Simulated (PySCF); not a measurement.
**NMR shielding calculation, with input and output: C3H7FOSi**

C3H7FOSi, computed with GIAO PBE0/def2-SVPD NMR shielding, non-relativistic, gas phase (PySCF 2.14.0).

The geometry comes from this level: GFN2-xTB. Figures and captions count atoms from 1; the log counts them from 0 in places.

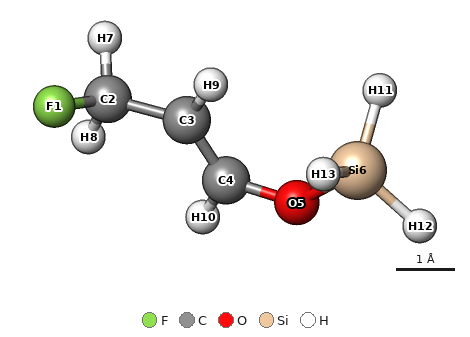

Figure 1. The structure as given in the input (ball-and-stick view, seen at a tilt; atoms are numbered from 1 in the order of the input).

Input file
```
{"job": {"kind": "nmr", "xc": "PBE0", "basis": "def2-SVPD", "pop": true}, "charge": 0, "multiplicity": 1}
F     -2.528159     1.594720     0.735732
C     -2.219901     0.535004    -0.096115
C     -0.748402     0.295339    -0.116985
C     -0.188340    -0.815138     0.342803
O      1.116247    -1.096722     0.355241
Si     2.445881    -0.257118    -0.089683
H     -2.597427     0.815482    -1.086685
H     -2.766692    -0.331826     0.287329
H     -0.134865     1.097605    -0.499217
H     -0.787506    -1.627735     0.742018
H      2.393928     0.059583    -1.518143
H      3.451640    -1.250659     0.247155
H      2.559208     0.981950     0.678823
```

The first line tells a small driver script what to run in PySCF; the rest is the geometry in Å.

Hardware: 1 CPU thread, shared host.

Launch command:
```bash
OMP_NUM_THREADS=1 python <driver script> task.json out
```

Output
```
coarse grid: 11400 points
cycle   1  E = -582.1810555246  dE =  6.645e-01  |g| = 6.664e-01  |ddm| = 4.844e+00
cycle   2  E = -582.0836174053  dE =  9.744e-02  |g| = 1.001e+00  |ddm| = 1.667e+00
cycle   3  E = -582.2606378647  dE = -1.770e-01  |g| = 1.086e-01  |ddm| = 1.016e+00
cycle   4  E = -582.2625524902  dE = -1.915e-03  |g| = 5.820e-02  |ddm| = 2.135e-01
cycle   5  E = -582.2633578617  dE = -8.054e-04  |g| = 1.209e-02  |ddm| = 8.370e-02
cycle   6  E = -582.2633910043  dE = -3.314e-05  |g| = 3.444e-03  |ddm| = 2.351e-02
cycle   7  E = -582.2633939283  dE = -2.924e-06  |g| = 4.574e-04  |ddm| = 5.280e-03
final grid: 105968 points
cycle   8  E = -582.3455442403  dE = -2.316e-05  |g| = 8.828e-03  |ddm| = 9.290e-02
cycle   9  E = -582.3455233702  dE =  2.087e-05  |g| = 1.369e-02  |ddm| = 2.387e-02
cycle  10  E = -582.3455596964  dE = -3.633e-05  |g| = 1.502e-03  |ddm| = 1.500e-02
cycle  11  E = -582.3455602381  dE = -5.417e-07  |g| = 3.137e-04  |ddm| = 2.172e-03
cycle  12  E = -582.3455602575  dE = -1.945e-08  |g| = 1.182e-04  |ddm| = 5.054e-04
cycle  13  E = -582.3455602604  dE = -2.939e-09  |g| = 2.051e-05  |ddm| = 1.608e-04
cycle  14  E = -582.3455602605  dE = -1.046e-10  |g| = 5.038e-06  |ddm| = 5.166e-05
```

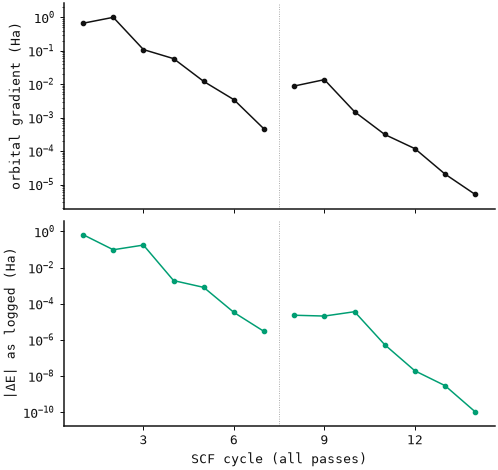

Figure 2. Convergence of the self-consistent field: orbital gradient and size of the energy change against the SCF cycle. The dotted line marks the change from a coarse to the final integration grid. The first 7 cycles use a coarse grid, the final grid takes over at cycle 8, and the field converges after 14 cycles in all.

```
converged SCF energy = -582.3455602605

GIAO shielding tensors (ppm)
atom      isotropic    diamagn.    paramagn.     s11        s22        s33       span
  0 F      410.120     462.028     -51.907    379.237    390.010    461.114     81.877
  1 C      116.275     240.382    -124.107     80.373     98.567    169.887     89.514
  2 C       91.847     271.648    -179.801      7.887    103.948    163.707    155.820
  3 C       49.822     249.550    -199.728    -45.051     77.148    117.368    162.419
  4 O      253.645     356.800    -103.155    177.269    235.494    348.171    170.902
  5 Si     445.245     878.651    -433.407    407.285    422.657    505.792     98.507
  6 H       26.667      22.657       4.010     22.708     27.130     30.164      7.457
  7 H       27.073      26.950       0.123     23.081     27.616     30.522      7.441
  8 H       26.670      42.526     -15.856     24.215     25.645     30.150      5.935
  9 H       24.974      34.106      -9.133     21.812     24.792     28.317      6.505
 10 H       26.602      32.644      -6.042     23.843     25.000     30.961      7.118
 11 H       26.772      29.080      -2.309     23.095     25.505     31.714      8.619
 12 H       26.582      32.652      -6.070     23.809     25.019     30.918      7.108
```

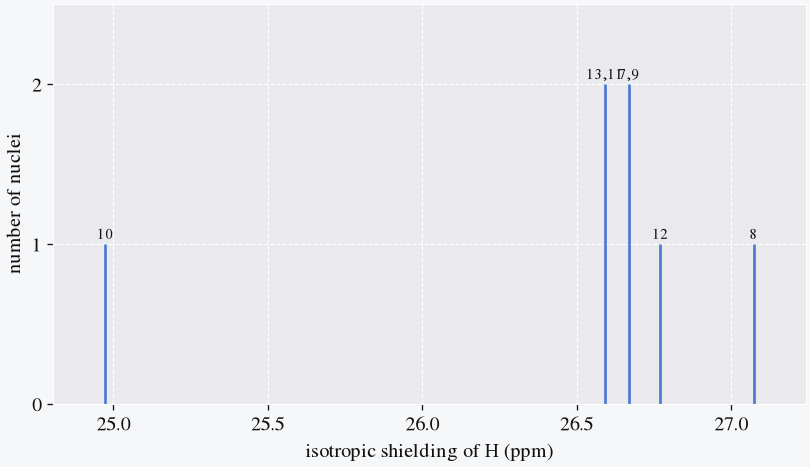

Figure 3. Isotropic shieldings of the hydrogen nuclei in this fixed geometry, labelled by atom number; shielding grows to the right, so chemical shift grows to the left. The least shielded is H10 (25.0 ppm), the most shielded H8 (27.1 ppm).

Results in brief

| quantity | value |
| --- | --- |
| outcome | converged |
| total energy | −582.345560 hartree |
| HOMO | −7.27 eV |
| LUMO | 0.01 eV |
| dipole moment | 1.90 D |
| isotropic shielding, F | 410.1 ppm |
| isotropic shielding, C | 49.8 to 116.3 ppm |
| isotropic shielding, O | 253.6 ppm |
| isotropic shielding, Si | 445.2 ppm |
| isotropic shielding, H | 25.0 to 27.1 ppm |
| wall time | 22 s |
| peak memory | 0.76 GiB |

Notes

Settings chosen away from the usual ones: PBE0/def2-SVPD.

Hardware: one thread of Arm Neoverse V1. The machine was shared with other jobs.
